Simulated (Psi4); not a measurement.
Run report: CuH2ClO (charge +1), single-point calculation

System: CuH2ClO, charge +1, multiplicity 2.
Method: B2PLYP/def2-SVPD, UKS (Psi4 1.11).

The run did not end well. The geometry is that of the parent species in another charge or spin state. The geometry comes from this level: PBE0-D4/def2-TZVP.

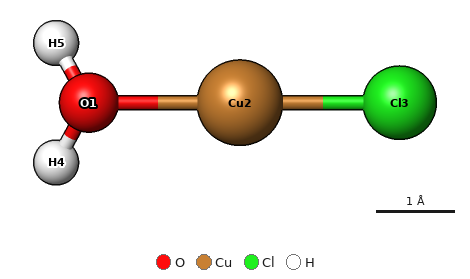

*The structure as given in the input (ball-and-stick view, seen on its broad side; atoms are numbered from 1 in the order of the input). Sticks mark near contacts.*

Bond lengths as drawn: Cl–Cu 2.07 Å, Cu–O 1.96 Å and H–O 0.96 Å.

## Input file (calc.inp)
```
memory 1600 mb

molecule {
  1 2
  O     -0.651300     0.716900    -0.357000
  Cu     0.713600    -0.423800     0.458100
  Cl     2.150600    -1.649200     1.309900
  H     -1.560200     0.489100    -0.137400
  H     -0.602700     0.793300    -1.315100
  units angstrom
  symmetry c1
}

set basis def2-SVPD
set reference uks
set puream true
set e_convergence 1e-09
set d_convergence 1e-08
set scf_type pk
set dft_radial_points 99
set dft_spherical_points 590
set num_frozen_docc 11
set maxiter 100
set mom_start 5

energy_value = energy('b2plyp')
```

Command:
```bash
psi4 -i calc.inp -o calc.out -n 1
```

## Output
```
Psi4 1.11 release

   => Loading Basis Set <=

    Name: DEF2-SVPD
    Role: ORBITAL
    Keyword: BASIS

         ---------------------------------------------------------
                                   SCF
                              UKS Reference
                        1 Threads,   1525 MiB Core
         ---------------------------------------------------------

  ==> Geometry <==

    Molecular point group: c1
    Full point group: C1

    Geometry (in Angstrom), charge = 1, multiplicity = 2:

       Center              X                  Y                   Z               Mass
    ------------   -----------------  -----------------  -----------------  -----------------
         O           -1.578866011817     1.334462026488    -0.939005622385    15.994914619570
         CU          -0.213966011817     0.193762026488    -0.123905622385    62.929597720000
         CL           1.223033988183    -1.031637973512     0.727894377615    34.968852682000
         H           -2.487766011817     1.106662026488    -0.719405622385     1.007825032230
         H           -1.530266011817     1.410862026488    -1.897105622385     1.007825032230

  Running in c1 symmetry.

  Rotational constants: A =     11.08023  B =      0.07971  C =      0.07937 [cm^-1]
  Rotational constants: A = 332176.93331  B =   2389.51072  C =   2379.45668 [MHz]
  Nuclear repulsion =  231.825758358598478

  Charge       = 1
  Multiplicity = 2
  Electrons    = 55
  Nalpha       = 28
  Nbeta        = 27

  ==> Algorithm <==

  SCF Algorithm Type is PK.
  DIIS enabled.
  MOM enabled.
  Fractional occupation disabled.
  Guess Type is SAD.
  Energy threshold   = 1.00e-09
  Density threshold  = 1.00e-08
  Integral threshold = 1.00e-12

  ==> Primary Basis <==

  Basis Set: DEF2-SVPD
    Blend: DEF2-SVPD
    Number of shells: 40
    Number of basis functions: 100
    Number of Cartesian functions: 109
    Spherical Harmonics?: true
    Max angular momentum: 3

  ==> DFT Potential <==

   => LibXC <=

    Version 7.1.2

   => Composite Functional: B2PLYP <=

    B2PLYP Double Hybrid Exchange-Correlation Functional

    Deriv               =              1
    GGA                 =           TRUE
    Meta                =          FALSE

    Exchange Hybrid     =           TRUE
    MP2 Hybrid          =           TRUE

   => Exchange Functionals <=

    0.4700     XC_GGA_X_B88

   => Exact (HF) Exchange <=

    0.5300               HF

   => Correlation Functionals <=

    0.7300     XC_GGA_C_LYP

   => MP2 Correlation <=

    0.2700       MP2

   => LibXC Density Thresholds  <==

    XC_GGA_C_LYP:  1.00E-14
    XC_GGA_X_B88:  1.00E-15

   => Molecular Quadrature <=

    Radial Scheme          =       TREUTLER
    Pruning Scheme         =           NONE
    Nuclear Scheme         =       TREUTLER

    Blocking Scheme        =         OCTREE
    BS radius alpha        =              1
    Pruning alpha          =              1
    Radial Points          =             99
    Spherical Points       =            590
    Total Points           =         280355
    Total Blocks           =           2121
    Max Points             =            256
    Max Functions          =             98
    Weights Tolerance      =       1.00E-15

  ==> Integral Setup <==

  Using in-core PK algorithm.
   Calculation information:
      Number of atoms:                   5
      Number of AO shells:              40
      Number of primitives:             78
      Number of atomic orbitals:       109
      Number of basis functions:       100

      Integral cutoff                 1.00e-12
      Number of threads:                 1

  Performing in-core PK
  Using 25507550 doubles for integral storage.
  We computed 300415 shell quartets total.
  Whereas there are 336610 unique shell quartets.

  ==> DiskJK: Disk-Based J/K Matrices <==

    J tasked:                  Yes
    K tasked:                  Yes
    wK tasked:                  No
    Memory [MiB]:              762
    Schwarz Cutoff:          1E-12

  Cached 50.0% of DFT collocation blocks in 0.299 [GiB].

  Minimum eigenvalue in the overlap matrix is 1.1825513262E-03.
  Reciprocal condition number of the overlap matrix is 1.9502942730E-04.
    Using symmetric orthogonalization.

  ==> Pre-Iterations <==

  SCF Guess: Superposition of Atomic Densities via on-the-fly atomic UHF (no occupation information).

   -------------------------
    Irrep   Nso     Nmo
   -------------------------
     A        100     100
   -------------------------
    Total     100     100
   -------------------------

  ==> Iterations <==

                        Total Energy        Delta E     RMS |[F,P]|

   @UKS iter SAD: -2173.04235395384831   -2.17304e+03   0.00000e+00
   @UKS iter   1: -2173.36848586918632   -3.26132e-01   2.25722e-02 DIIS/ADIIS
   @UKS iter   2: -2136.65574668263889    3.67127e+01   5.41349e-02 DIIS/ADIIS
   @UKS iter   3: -2175.63384735385807   -3.89781e+01   3.07747e-03 DIIS/ADIIS
   @UKS iter   4: -2175.69335350005213   -5.95061e-02   1.74541e-03 DIIS/ADIIS
   @UKS iter   5: -2175.70423247478129   -1.08790e-02   6.77224e-04 DIIS/ADIIS/MOM
   @UKS iter   6: -2175.70609397555290   -1.86150e-03   4.20660e-04 DIIS/ADIIS/MOM
   @UKS iter   7: -2175.70684906301540   -7.55087e-04   2.74073e-04 DIIS/ADIIS/MOM
   @UKS iter   8: -2175.63021115146876    7.66379e-02   3.89810e-03 DIIS/ADIIS/MOM
   @UKS iter   9: -2175.62935726549631    8.53886e-04   3.93064e-03 DIIS/ADIIS/MOM
[... 81 lines of further cycles ...]
   @UKS iter  91: -2041.95291887897474    6.62672e+00   8.99494e-03 DIIS/ADIIS/MOM
   @UKS iter  92: -2043.34956740385542   -1.39665e+00   9.73983e-03 DIIS/ADIIS/MOM
   @UKS iter  93: -2043.61239928035707   -2.62832e-01   1.05111e-02 DIIS/ADIIS/MOM
   @UKS iter  94: -2050.15557860385070   -6.54318e+00   8.24314e-03 DIIS/ADIIS/MOM
   @UKS iter  95: -2049.20719638924675    9.48382e-01   6.65820e-03 DIIS/ADIIS/MOM
   @UKS iter  96: -2059.07461369240673   -9.86742e+00   3.31087e-03 DIIS/ADIIS/MOM
   @UKS iter  97: -2051.28980130062018    7.78481e+00   8.67523e-03 DIIS/ADIIS/MOM
   @UKS iter  98: -2051.40858551779411   -1.18784e-01   7.18440e-03 DIIS/ADIIS/MOM
   @UKS iter  99: -2051.47424958047031   -6.56641e-02   4.29734e-03 DIIS/ADIIS/MOM
   @UKS iter 100: -2051.40752229184545    6.67273e-02   4.78499e-03 DIIS/ADIIS/MOM

PsiException: Could not converge SCF iterations in 100 iterations.

  Failed to converge.

psi4.driver.p4util.exceptions.SCFConvergenceError: Could not converge SCF iterations in 100 iterations.

Printing out the relevant lines from the Psithon --> Python processed input file:
    core.set_global_option("DFT_RADIAL_POINTS", 99)
    core.set_global_option("DFT_SPHERICAL_POINTS", 590)
    core.set_global_option("NUM_FROZEN_DOCC", 11)
    core.set_global_option("MAXITER", 100)
    core.set_global_option("MOM_START", 5)
--> energy_value = energy('b2plyp')

!-------------------------------------------------------!
!                                                       !
!  Could not converge SCF iterations in 100 iterations. !
!                                                       !
!-------------------------------------------------------!

    Psi4 run time: 0:01:25.13
```

## Outcome

```tsv
quantity	value
outcome	not converged
hardware	1 thread of Intel Xeon (Granite Rapids), 64 GiB of memory available, shared host
wall time	86 s
peak memory	0.73 GiB
```

The run did not converge: “Could not converge SCF iterations in 100 iterations.” Its last values aren't those of a finished run. Also noted for this run: occupations held by overlap or a lasting level shift; may not be the lowest state.
